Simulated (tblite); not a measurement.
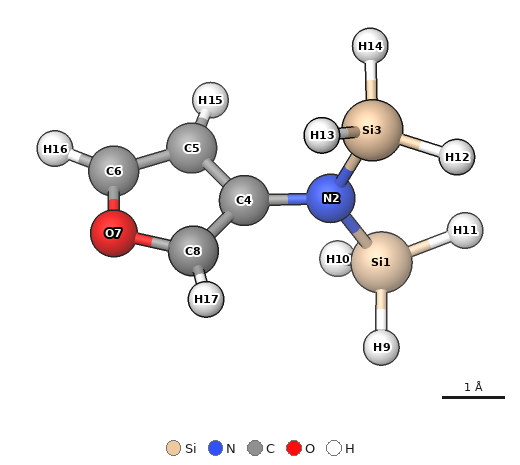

Fig. 1: The structure as given in the input (ball-and-stick view, seen at a tilt; atoms are numbered from 1 in the order of the input). Bond lengths as drawn: C–C 1.36 to 1.42 Å, C–H 1.07 Å, C–N 1.40 Å, C–O 1.34 to 1.35 Å, H–Si 1.46 to 1.47 Å and N–Si 1.74 Å.

**Run report: C₄H₉NOSi₂, saddle-point search**

C₄H₉NOSi₂, computed with GFN2-xTB saddle search (eigenvector following) and harmonic vibrations, gas phase (tblite 0.8.0).

Input file:
```
{"job": {"xc": "GFN2-xTB", "basis": "xTB", "kind": "saddle"}, "charge": 0, "multiplicity": 1}
Si    -1.633513     1.204924    -0.989806
N     -0.839216     0.035424     0.021260
Si    -1.547551    -1.218236     0.996754
C      0.563121     0.088763     0.056588
C      1.463515    -0.649437    -0.762430
C      2.710189    -0.306108    -0.346919
O      2.652676     0.583557     0.657186
C      1.348008     0.820224     0.898689
H     -1.674045     2.508244    -0.315303
H     -0.866639     1.316557    -2.231594
H     -2.977767     0.689452    -1.225147
H     -2.934982    -0.831548     1.222921
H     -0.779014    -1.285069     2.240954
H     -1.467706    -2.508903     0.301343
H      1.199011    -1.336130    -1.539613
H      3.684042    -0.617766    -0.668197
H      1.099870     1.506053     1.683312
```

The first line tells a small driver script what to run in tblite; the rest is the geometry in Å.

Launch command:
```bash
OMP_NUM_THREADS=1 python <driver script> task.json out
```

Log:
```
step      E/eV     max force
  0    -643.31278   0.0293
  1    -643.31584   0.0432
  2    -643.31822   0.0731
  3    -643.31878   0.1590
  4    -643.31978   0.0431
  5    -643.32116   0.0240
  6    -643.32223   0.0407
  7    -643.32357   0.0453
  8    -643.32426   0.1083
  9    -643.32431   0.0236
 10    -643.32514   0.0112
 11    -643.32586   0.0257
 12    -643.32633   0.0534
 13    -643.32614   0.0136
 14    -643.32649   0.0170
 15    -643.32682   0.0202
 16    -643.32713   0.0148
 17    -643.32745   0.0283
 18    -643.32771   0.0356
 19    -643.32798   0.0210
 20    -643.32782   0.0774
 21    -643.32812   0.0106
 22    -643.32821   0.0160
 23    -643.32827   0.0088
 24    -643.32828   0.0032
lowest wavenumbers (cm-1): -40.1 49.7 78.5 106.9 120.8 183.3
```

Trajectory as extended XYZ (Å, eV, eV/Å), 12 frames, from step=0 to step=24:
```
17
Properties=species:S:1:pos:R:3:forces:R:3 step=0 energy=-643.31278
Si   -1.6335    1.2049   -0.9898    0.0030   0.0100   0.0050
N    -0.8392    0.0354    0.0213   -0.0140   0.0060   0.0250
Si   -1.5476   -1.2182    0.9968   -0.0110  -0.0250  -0.0020
C     0.5631    0.0888    0.0566   -0.0090  -0.0150   0.0080
C     1.4635   -0.6494   -0.7624    0.0070  -0.0110   0.0150
C     2.7102   -0.3061   -0.3469    0.0100   0.0070  -0.0060
O     2.6527    0.5836    0.6572   -0.0050   0.0090  -0.0050
C     1.3480    0.8202    0.8987   -0.0060  -0.0080  -0.0040
H    -1.6740    2.5082   -0.3153    0.0150  -0.0020   0.0030
H    -0.8666    1.3166   -2.2316    0.0080  -0.0030  -0.0130
H    -2.9778    0.6895   -1.2251   -0.0030   0.0030  -0.0020
H    -2.9350   -0.8315    1.2229   -0.0100   0.0030  -0.0030
H    -0.7790   -1.2851    2.2410   -0.0120   0.0030   0.0110
H    -1.4677   -2.5089    0.3013    0.0070  -0.0040  -0.0070
H     1.1990   -1.3361   -1.5396   -0.0060   0.0050  -0.0020
H     3.6840   -0.6178   -0.6682    0.0160   0.0080  -0.0150
H     1.0999    1.5061    1.6833    0.0090   0.0130  -0.0060
17
Properties=species:S:1:pos:R:3:forces:R:3 step=2 energy=-643.31822
Si   -1.6068    1.1952   -0.9942   -0.0130   0.0360  -0.0140
N    -0.8465    0.0267    0.0457   -0.0040   0.0090  -0.0020
Si   -1.5655   -1.2232    1.0172   -0.0250  -0.0320   0.0290
C     0.5566    0.0750    0.0763    0.0150  -0.0080  -0.0060
C     1.4520   -0.6170   -0.7893   -0.0120   0.0070   0.0150
C     2.7020   -0.2736   -0.3837    0.0010   0.0140   0.0150
O     2.6510    0.5719    0.6593    0.0000  -0.0100  -0.0150
C     1.3478    0.7811    0.9343    0.0030  -0.0120  -0.0130
H    -1.5463    2.5247   -0.3657    0.0050  -0.0650  -0.0330
H    -0.8732    1.2187   -2.2658   -0.0320  -0.0010   0.0440
H    -2.9847    0.7429   -1.1711    0.0460   0.0240   0.0080
H    -2.9845   -0.8891    1.1200    0.0590  -0.0200  -0.0080
H    -0.8949   -1.2098    2.3232   -0.0350  -0.0010  -0.0510
H    -1.3696   -2.5334    0.3769   -0.0030   0.0460   0.0260
H     1.1809   -1.2718   -1.5919    0.0000   0.0120   0.0140
H     3.6742   -0.5536   -0.7400   -0.0130   0.0090   0.0070
H     1.1076    1.4354    1.7486    0.0080  -0.0100  -0.0170
17
Properties=species:S:1:pos:R:3:forces:R:3 step=4 energy=-643.31978
Si   -1.6024    1.1978   -0.9887   -0.0110   0.0150  -0.0010
N    -0.8476    0.0269    0.0522   -0.0050   0.0010   0.0010
Si   -1.5679   -1.2336    1.0091   -0.0170  -0.0150   0.0160
C     0.5555    0.0757    0.0814   -0.0010  -0.0020  -0.0020
C     1.4501   -0.6219   -0.7787    0.0090  -0.0040  -0.0030
C     2.7005   -0.2701   -0.3814   -0.0010  -0.0090  -0.0110
O     2.6504    0.5854    0.6520   -0.0080   0.0100   0.0120
C     1.3475    0.7927    0.9288    0.0090   0.0040   0.0040
H    -1.5070    2.5280   -0.3726    0.0060  -0.0240  -0.0130
H    -0.8909    1.1991   -2.2709   -0.0120  -0.0010   0.0120
H    -2.9889    0.7691   -1.1413    0.0180   0.0120   0.0070
H    -2.9876   -0.9055    1.1056    0.0400  -0.0140  -0.0080
H    -0.9064   -1.2267    2.3183   -0.0210  -0.0010  -0.0300
H    -1.3643   -2.5378    0.3619    0.0010   0.0260   0.0160
H     1.1780   -1.2849   -1.5734   -0.0020  -0.0080  -0.0080
H     3.6724   -0.5491   -0.7383   -0.0040   0.0000   0.0000
H     1.1085    1.4549    1.7360   -0.0010   0.0090   0.0070
17
Properties=species:S:1:pos:R:3:forces:R:3 step=6 energy=-643.32223
Si   -1.5967    1.1898   -0.9988   -0.0120   0.0190  -0.0150
N    -0.8506    0.0320    0.0629    0.0000   0.0030  -0.0020
Si   -1.5690   -1.2403    1.0053   -0.0040  -0.0060   0.0030
C     0.5526    0.0808    0.0917    0.0050   0.0020   0.0030
C     1.4474   -0.5980   -0.7839   -0.0030   0.0030   0.0050
C     2.6975   -0.2529   -0.3800   -0.0010   0.0060   0.0080
O     2.6470    0.5813    0.6715    0.0020  -0.0080  -0.0110
C     1.3443    0.7816    0.9536   -0.0070  -0.0050  -0.0050
H    -1.3962    2.5363   -0.4459    0.0000  -0.0360  -0.0190
H    -0.9575    1.1029   -2.3180   -0.0220   0.0010   0.0330
H    -3.0090    0.8260   -1.0606    0.0330   0.0160   0.0050
H    -2.9916   -0.9280    1.0817    0.0100  -0.0060  -0.0050
H    -0.9258   -1.2294    2.3220   -0.0070   0.0010  -0.0080
H    -1.3425   -2.5404    0.3596    0.0030   0.0090   0.0050
H     1.1756   -1.2456   -1.5920    0.0020   0.0060   0.0080
H     3.6692   -0.5236   -0.7435    0.0010   0.0010   0.0010
H     1.1053    1.4275    1.7745    0.0010  -0.0060  -0.0080
17
Properties=species:S:1:pos:R:3:forces:R:3 step=8 energy=-643.32426
Si   -1.5953    1.1976   -0.9941   -0.0440   0.0490  -0.0410
N    -0.8544    0.0337    0.0639   -0.0020   0.0040  -0.0020
Si   -1.5648   -1.2482    0.9993   -0.0160  -0.0110   0.0060
C     0.5489    0.0810    0.0928   -0.0010  -0.0030  -0.0010
C     1.4433   -0.5890   -0.7894    0.0010  -0.0030  -0.0030
C     2.6937   -0.2498   -0.3819    0.0020  -0.0030  -0.0040
O     2.6439    0.5731    0.6779    0.0000   0.0060   0.0080
C     1.3413    0.7714    0.9619    0.0040   0.0030   0.0050
H    -1.2958    2.5466   -0.4852   -0.0190  -0.0940  -0.0420
H    -1.0309    1.0477   -2.3457   -0.0430   0.0130   0.0870
H    -3.0280    0.9015   -0.9721    0.1040   0.0300  -0.0020
H    -3.0026   -0.9985    0.9911    0.0310  -0.0080  -0.0030
H    -0.9956   -1.1825    2.3492   -0.0100  -0.0020  -0.0180
H    -1.2426   -2.5486    0.3952   -0.0030   0.0220   0.0120
H     1.1710   -1.2276   -1.6040   -0.0010  -0.0040  -0.0050
H     3.6653   -0.5174   -0.7479    0.0010  -0.0010  -0.0010
H     1.1027    1.4089    1.7889   -0.0010   0.0040   0.0050
17
Properties=species:S:1:pos:R:3:forces:R:3 step=10 energy=-643.32514
Si   -1.5970    1.2010   -0.9897   -0.0040   0.0050  -0.0050
N    -0.8539    0.0340    0.0635    0.0010   0.0000   0.0000
Si   -1.5640   -1.2496    0.9965   -0.0020  -0.0030   0.0020
C     0.5494    0.0812    0.0919    0.0050   0.0020   0.0030
C     1.4433   -0.5962   -0.7857   -0.0010   0.0030   0.0040
C     2.6940   -0.2542   -0.3809   -0.0010   0.0040   0.0050
O     2.6447    0.5770    0.6730    0.0000  -0.0050  -0.0080
C     1.3423    0.7780    0.9559   -0.0040  -0.0030  -0.0040
H    -1.3070    2.5443   -0.4753    0.0020  -0.0080  -0.0050
H    -1.0300    1.0627   -2.3362   -0.0070  -0.0010   0.0080
H    -3.0238    0.9012   -0.9752    0.0090   0.0060   0.0030
H    -3.0009   -1.0027    0.9847    0.0060  -0.0040  -0.0030
H    -0.9990   -1.1847    2.3475   -0.0050   0.0000  -0.0060
H    -1.2382   -2.5482    0.3929    0.0010   0.0050   0.0030
H     1.1705   -1.2409   -1.5957    0.0020   0.0040   0.0050
H     3.6653   -0.5250   -0.7453   -0.0010   0.0010   0.0010
H     1.1042    1.4222    1.7783    0.0010  -0.0040  -0.0050
17
Properties=species:S:1:pos:R:3:forces:R:3 step=13 energy=-643.32614
Si   -1.5960    1.1967   -0.9944   -0.0040   0.0060  -0.0050
N    -0.8548    0.0400    0.0715    0.0000   0.0010   0.0000
Si   -1.5637   -1.2563    0.9880    0.0000  -0.0010   0.0000
C     0.5485    0.0866    0.0995    0.0010   0.0000   0.0010
C     1.4429   -0.5856   -0.7815    0.0000   0.0010   0.0010
C     2.6934   -0.2455   -0.3746    0.0000   0.0010   0.0010
O     2.6436    0.5800    0.6835    0.0000  -0.0010  -0.0010
C     1.3410    0.7789    0.9673   -0.0010  -0.0010   0.0000
H    -1.2396    2.5414   -0.5284    0.0000  -0.0120  -0.0060
H    -1.0870    1.0033   -2.3578   -0.0080   0.0000   0.0110
H    -3.0304    0.9458   -0.9192    0.0120   0.0050   0.0020
H    -3.0008   -1.0125    0.9758    0.0010  -0.0020  -0.0020
H    -0.9996   -1.2031    2.3395   -0.0020   0.0000  -0.0010
H    -1.2355   -2.5486    0.3727    0.0020   0.0010   0.0010
H     1.1706   -1.2261   -1.5948    0.0000   0.0010   0.0010
H     3.6649   -0.5140   -0.7401    0.0000   0.0000   0.0000
H     1.1024    1.4187    1.7928    0.0000  -0.0010  -0.0010
17
Properties=species:S:1:pos:R:3:forces:R:3 step=15 energy=-643.32682
Si   -1.5961    1.1940   -0.9967   -0.0070   0.0090  -0.0080
N    -0.8553    0.0459    0.0788   -0.0010   0.0000   0.0000
Si   -1.5628   -1.2630    0.9785    0.0010   0.0000  -0.0010
C     0.5481    0.0921    0.1063    0.0000   0.0000   0.0010
C     1.4426   -0.5798   -0.7747    0.0000   0.0000   0.0000
C     2.6930   -0.2397   -0.3676    0.0000   0.0000   0.0000
O     2.6430    0.5854    0.6906    0.0000   0.0000   0.0000
C     1.3404    0.7841    0.9743    0.0000   0.0000   0.0000
H    -1.1871    2.5372   -0.5714   -0.0030  -0.0180  -0.0080
H    -1.1362    0.9572   -2.3715   -0.0090   0.0020   0.0180
H    -3.0340    0.9841   -0.8729    0.0180   0.0060   0.0000
H    -3.0000   -1.0198    0.9700    0.0000  -0.0010  -0.0010
H    -0.9962   -1.2245    2.3293   -0.0010   0.0000  -0.0010
H    -1.2361   -2.5487    0.3486    0.0010   0.0010   0.0000
H     1.1706   -1.2201   -1.5882    0.0000   0.0000   0.0000
H     3.6646   -0.5080   -0.7331    0.0000   0.0000   0.0000
H     1.1016    1.4237    1.7999    0.0000   0.0000   0.0000
17
Properties=species:S:1:pos:R:3:forces:R:3 step=17 energy=-643.32745
Si   -1.5970    1.1906   -0.9990   -0.0090   0.0130  -0.0110
N    -0.8555    0.0530    0.0872   -0.0010   0.0000  -0.0010
Si   -1.5617   -1.2711    0.9660    0.0020   0.0010  -0.0010
C     0.5479    0.0986    0.1143    0.0010   0.0000   0.0010
C     1.4430   -0.5741   -0.7656    0.0000   0.0000   0.0000
C     2.6932   -0.2333   -0.3582    0.0000   0.0000   0.0000
O     2.6424    0.5931    0.6990    0.0000   0.0000   0.0000
C     1.3397    0.7918    0.9819    0.0000   0.0000   0.0000
H    -1.1273    2.5289   -0.6240   -0.0080  -0.0250  -0.0100
H    -1.1979    0.9037   -2.3840   -0.0100   0.0050   0.0260
H    -3.0358    1.0311   -0.8185    0.0260   0.0060  -0.0030
H    -2.9986   -1.0261    0.9655    0.0000  -0.0010  -0.0010
H    -0.9888   -1.2530    2.3144   -0.0010   0.0000  -0.0020
H    -1.2403   -2.5483    0.3160    0.0000   0.0020   0.0010
H     1.1715   -1.2154   -1.5785    0.0000   0.0000   0.0000
H     3.6650   -0.5018   -0.7230    0.0000   0.0000   0.0000
H     1.1003    1.4324    1.8065    0.0000   0.0000   0.0000
17
Properties=species:S:1:pos:R:3:forces:R:3 step=19 energy=-643.32798
Si   -1.5981    1.1804   -1.0073    0.0000   0.0060  -0.0050
N    -0.8550    0.0625    0.0985   -0.0020  -0.0020  -0.0020
Si   -1.5616   -1.2773    0.9532    0.0000  -0.0080   0.0060
C     0.5486    0.1077    0.1256    0.0000   0.0000   0.0000
C     1.4447   -0.5620   -0.7555    0.0000   0.0000   0.0000
C     2.6944   -0.2223   -0.3459    0.0000   0.0000   0.0000
O     2.6424    0.6006    0.7139    0.0000   0.0000   0.0000
C     1.3393    0.7981    0.9963    0.0000   0.0000   0.0000
H    -1.0691    2.5114   -0.6957   -0.0040  -0.0140  -0.0050
H    -1.2640    0.8347   -2.3959   -0.0050   0.0030   0.0160
H    -3.0330    1.0759   -0.7704    0.0100   0.0030  -0.0020
H    -2.9951   -1.0115    0.9891    0.0130  -0.0040   0.0000
H    -0.9573   -1.3002    2.2883   -0.0090   0.0000  -0.0190
H    -1.2758   -2.5440    0.2645   -0.0040   0.0170   0.0100
H     1.1741   -1.2007   -1.5707    0.0000   0.0000   0.0000
H     3.6666   -0.4894   -0.7106    0.0000   0.0000   0.0000
H     1.0991    1.4361    1.8226    0.0000   0.0000   0.0000
17
Properties=species:S:1:pos:R:3:forces:R:3 step=21 energy=-643.32812
Si   -1.5993    1.1815   -1.0053   -0.0020   0.0040  -0.0040
N    -0.8548    0.0632    0.0992   -0.0010  -0.0010  -0.0010
Si   -1.5608   -1.2807    0.9477    0.0000  -0.0030   0.0020
C     0.5488    0.1088    0.1267    0.0000   0.0000   0.0000
C     1.4457   -0.5637   -0.7515    0.0000   0.0000   0.0000
C     2.6950   -0.2219   -0.3424    0.0000   0.0000   0.0000
O     2.6419    0.6048    0.7144    0.0000   0.0000   0.0000
C     1.3386    0.8027    0.9953    0.0000   0.0000   0.0000
H    -1.0518    2.5078   -0.7079   -0.0030  -0.0090  -0.0030
H    -1.2866    0.8240   -2.3956   -0.0030   0.0020   0.0100
H    -3.0322    1.0943   -0.7507    0.0080   0.0020  -0.0010
H    -2.9945   -1.0180    0.9820    0.0050  -0.0020   0.0000
H    -0.9589   -1.3070    2.2832   -0.0030   0.0000  -0.0080
H    -1.2720   -2.5442    0.2558   -0.0020   0.0070   0.0040
H     1.1759   -1.2054   -1.5647    0.0000   0.0000   0.0000
H     3.6676   -0.4898   -0.7055    0.0000   0.0000   0.0000
H     1.0975    1.4436    1.8191    0.0000   0.0000   0.0000
17
Properties=species:S:1:pos:R:3:forces:R:3 step=24 energy=-643.32828
Si   -1.6013    1.1757   -1.0083   -0.0020   0.0010  -0.0010
N    -0.8538    0.0682    0.1049    0.0000  -0.0010   0.0000
Si   -1.5606   -1.2870    0.9349    0.0000   0.0000   0.0000
C     0.5498    0.1144    0.1336    0.0000   0.0000   0.0000
C     1.4491   -0.5589   -0.7415    0.0000   0.0000   0.0000
C     2.6972   -0.2147   -0.3308    0.0000   0.0000   0.0000
O     2.6413    0.6144    0.7239    0.0000   0.0000  -0.0010
C     1.3373    0.8112    1.0021    0.0000   0.0000   0.0000
H    -1.0062    2.4908   -0.7611   -0.0010  -0.0020  -0.0010
H    -1.3459    0.7759   -2.3986   -0.0010   0.0010   0.0020
H    -3.0274    1.1365   -0.7077    0.0030   0.0000  -0.0010
H    -2.9906   -1.0107    0.9970    0.0010   0.0000   0.0000
H    -0.9367   -1.3447    2.2585   -0.0010   0.0000  -0.0010
H    -1.2982   -2.5400    0.2144    0.0000   0.0010   0.0010
H     1.1816   -1.2027   -1.5538    0.0000   0.0000   0.0000
H     3.6708   -0.4822   -0.6916    0.0000   0.0000   0.0000
H     1.0937    1.4538    1.8239    0.0000   0.0000   0.0000
```

Results in brief:

```tsv
quantity	value
outcome	converged
total energy	−643.3283 eV
point group	Cs
hardware	1 CPU thread, shared host
wall time	9.2 s
peak memory	0.2 GiB
```

Hardware used: one thread of Intel Xeon at 2.6 GHz. The machine was shared with other jobs.
